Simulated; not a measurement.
**F2H2OSSi···H2: density, localisation and related maps**

The calculation's input:

```
crystal:
  periodic: [false, false, false]
  atoms:
    - { symbol: Si, position_ang: [-0.468354, -0.075888, -0.45196] }
    - { symbol: H, position_ang: [0.246416, 0.591406, 2.026842] }
    - { symbol: O, position_ang: [1.052894, -0.527702, -0.070374] }
    - { symbol: H, position_ang: [1.228219, -1.463326, 0.077184] }
    - { symbol: F, position_ang: [-0.427032, 1.522224, -0.551412] }
    - { symbol: F, position_ang: [-0.897314, -0.611575, -1.910271] }
    - { symbol: S, position_ang: [-1.978911, -0.786883, 0.892766] }
    - { symbol: H, position_ang: [-2.738835, -1.236254, -0.135865] }
    - { symbol: H, position_ang: [-0.405781, 0.763099, 2.278189] }
basis:
  gaussian: { orbitals: def2-SVP }
hamiltonian:
  xc: pbe0
  dispersion: d4
relax:
  f_tol: 0.03
  max_steps: 50
output:
  orbitals: {}
```

Run with:

```sh
dft run input.yaml --threads 2 --pin off --max-ram 3072MiB --backend cpu --events-out ev --progress --plain --runs-dir out
```

The fields are those of the run's last geometry, not of the input's.

Method: RKS PBE0-D4/def2-SVP.

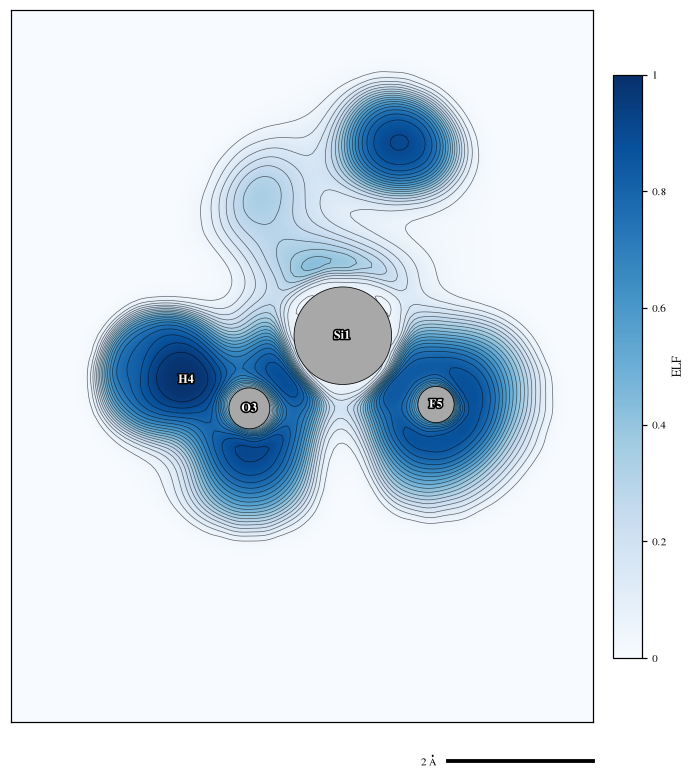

Figure 1. Electron localisation function on the plane of atoms Si1, O3 and H4. Grey discs cover the atomic cores.

Question: What do the fields say about this system?

Answer: Atoms in the plane: Si, O, H and F.
Si–F (1.60 Å): the ELF peaks at about 0.85 in the valence shell of F, 0.6 Å from its nucleus, and is about 0.35 at the midpoint.
Si–O (1.63 Å): the ELF peaks at about 0.90 between the atoms, as expected for a polar covalent bond.
O–H (0.96 Å): the ELF climbs to about 1 towards the hydrogen, as it does in any bond to H; an ordinary covalent bond to hydrogen.
The ELF also peaks beside O3 and F5, away from the bonds: lone-pair regions.

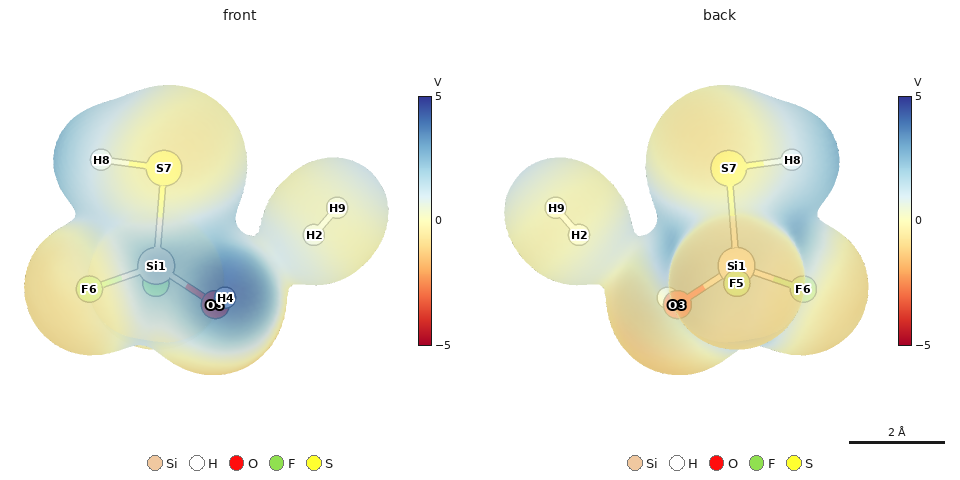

Figure 2. The molecular electrostatic potential painted on the density surface at 0.004 e/bohr³, seen from the front and from behind; the colour scale runs from red (negative) to blue (positive).

Question: Describe the electrostatic potential map.

Answer: The most negative region (about −1.2 V, or −28 kcal/mol for a unit charge) lies over O3, the most positive (about +3.9 V, or +90 kcal/mol for a unit charge) over H4. O3 is a likely acceptor of a hydrogen bond.

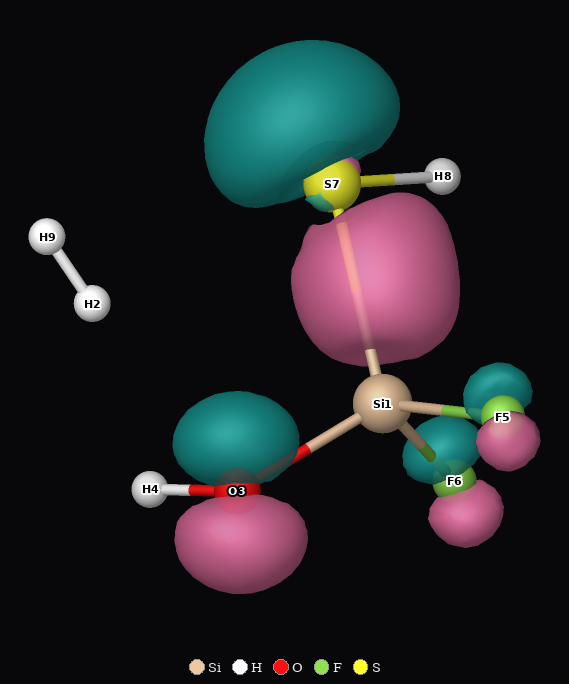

Figure 3. The HOMO−1 at ±0.2 Å⁻³ᐟ² (teal and pink are the two phases), seen at an oblique angle.

Question: What is the character of this orbital?

Answer: By Hirshfeld shares it lies mainly on S7 (about 50 %), O3 (about 20 %) and Si1 (about 15 %); largely a combination of lone pairs on S7 and O3. Its energy is −9.92 eV.

Timing: a run of the PBE0-D4/def2-SVP relaxation behind this (9 atoms in its input) took 61 s of wall time on 2 threads of Intel Xeon Platinum 8259CL (Skylake/Cascade Lake), with a peak memory of 0.22 GiB. The host was shared with other jobs. The program was a development build.
